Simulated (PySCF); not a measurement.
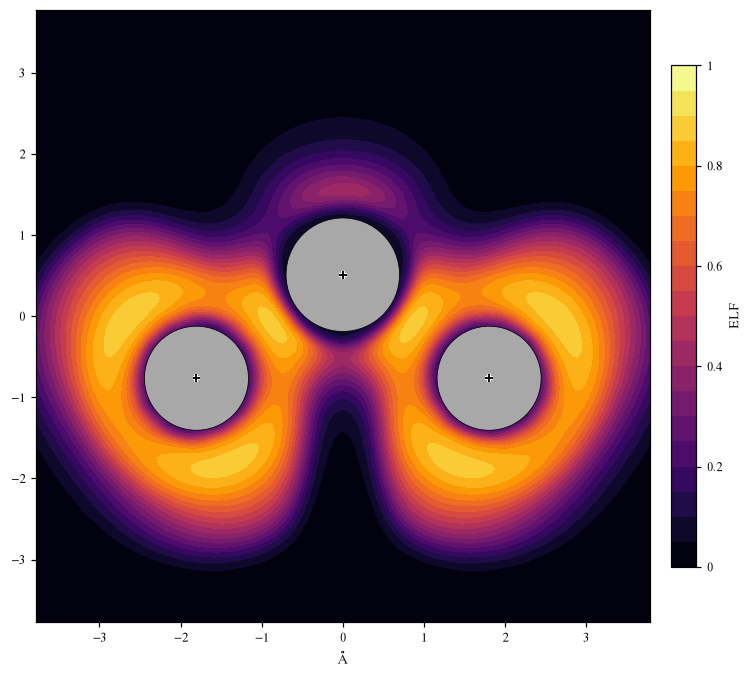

The ELF on a plane through atoms (crosses mark nuclei in the plane; grey discs cover the cores).

The calculation used PBE0/def2-SVPD, SCF density, gas phase in PySCF 2.14.0.

Candidates:
A. C₃H₃N₃O (SMILES O=Cc1c[nH]nn1)
B. C₆H₁₂Si (SMILES C1CC1C1C[SiH2]C1)
C. Br₄Si (SMILES Br[Si](Br)(Br)Br)

> Which system is this?

Candidate C: Br₄Si on the plane of atoms Br1, Si2 and Br5, which holds Br and Si. Si–Br (2.21 Å): the ELF peaks at about 0.85 between the atoms; a polar covalent bond.

Timing: 3 timed runs behind this (TDDFT PBE0/def2-SVPD; inputs of 5 to 19 atoms) needed 19 to 49 s of wall time each, on one thread of Arm Neoverse V1 or Arm Neoverse V2. The hosts were shared with other jobs.
